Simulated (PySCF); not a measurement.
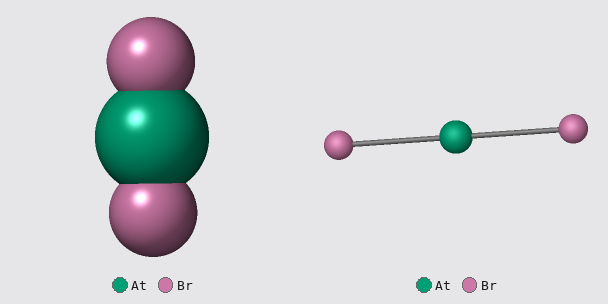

The same structure drawn twice, from different directions.

The species has charge −1 and is a spin singlet. Computed geometry: B3LYP/def2-SVPD with core potentials optimisation.

Which formula does it have?

Answer. AtBr2(-), 3 atoms: 1 astatine and 2 bromine.

Give the symmetry (Schoenflies symbol).

Answer. D∞h.

The parts below concern this one geometry. Atoms keep their numbers from picture to picture.

## Geometry

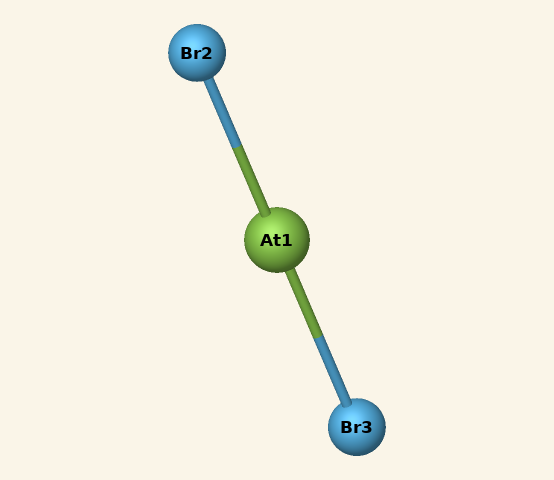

What are the angles Br2–At1–Br3?

| angle | degrees |
| --- | --- |
| Br2–At1–Br3 | 180.0 |

## Electronic properties

Level of theory: RKS-based B3LYP, At def2-SVPD with ECP60, Br def2-SVPD; scalar-relativistic core potentials; density fitting (PySCF 2.14.0).

Estimate the HOMO energy (Kohn–Sham orbital).

Answer. −2.61 eV.

Give the harmonic zero-point energy at this level.

Answer. 2.5 kJ/mol.

What is the mean static polarisability?

Answer. 131.8 bohr³.

Give the ideal-gas entropy at 298 K (rigid rotor, harmonic) at this level.

Answer. 325.7 J/(mol K).

## Thermal motion

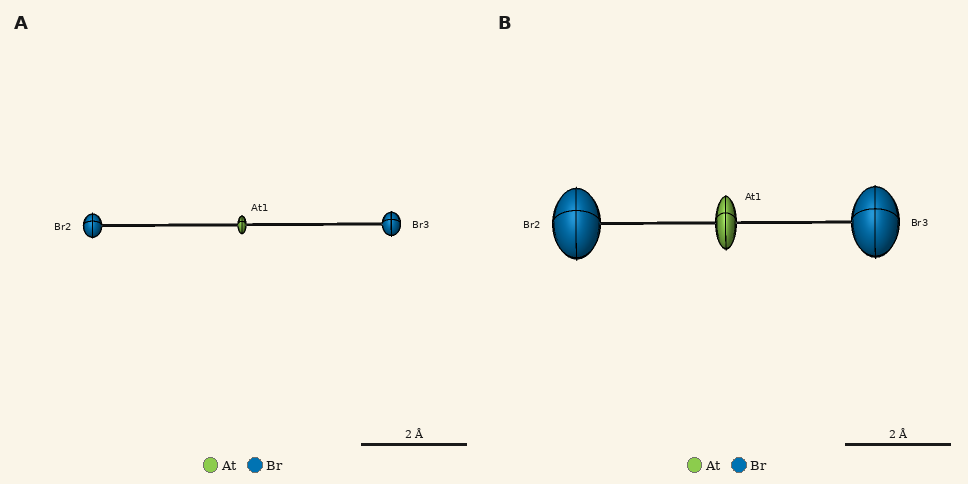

Displacement ellipsoids at the 50 % level, scaled by 3, from the internal vibrations of the free molecule (harmonic, no overall translation or rotation; no half-axis is drawn under 0.075 Å). Vibrations computed with RKS-based B3LYP, At def2-SVPD with ECP60, Br def2-SVPD; scalar-relativistic core potentials; density fitting (PySCF 2.14.0). One panel is for 100 K, the other for 900 K.

Which panel is for 900 K?

Answer. B.

How much does the mean-square displacement of At1 grow, and why?

Answer. U_eq goes from 0.0011 to 0.0090 Å², a factor of 8.3. Modes below kT (626 cm⁻¹ at 900 K) grow about in proportion to T, and the lowest lies at 58 cm⁻¹; the mean-square amplitude of a mode is its zero-point value times coth(ħω/2kT), which comes close to 1 only above about 3kT.

## Charges

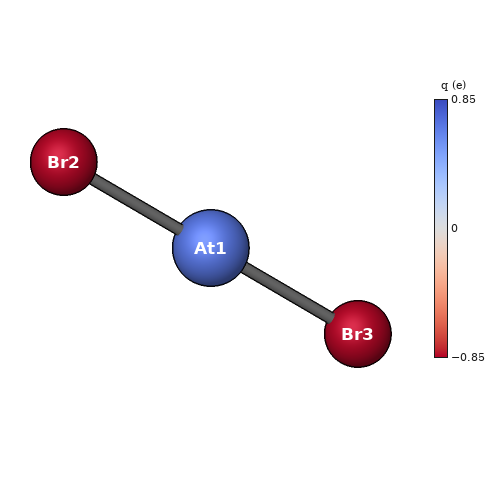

Atoms are coloured by their atomic polar tensor charges. Level of theory: RKS-based B3LYP, At def2-SVPD with ECP60, Br def2-SVPD; scalar-relativistic core potentials; density fitting (PySCF 2.14.0).

Give the atomic polar tensor charges atom by atom.

```json
{"atom": "At1", "value (e)": "0.68"}
{"atom": "Br2", "value (e)": "−0.84"}
{"atom": "Br3", "value (e)": "−0.84"}
```

The PySCF run behind this (3 atoms in its input) needed 18 s on 4 threads (processor not recorded).
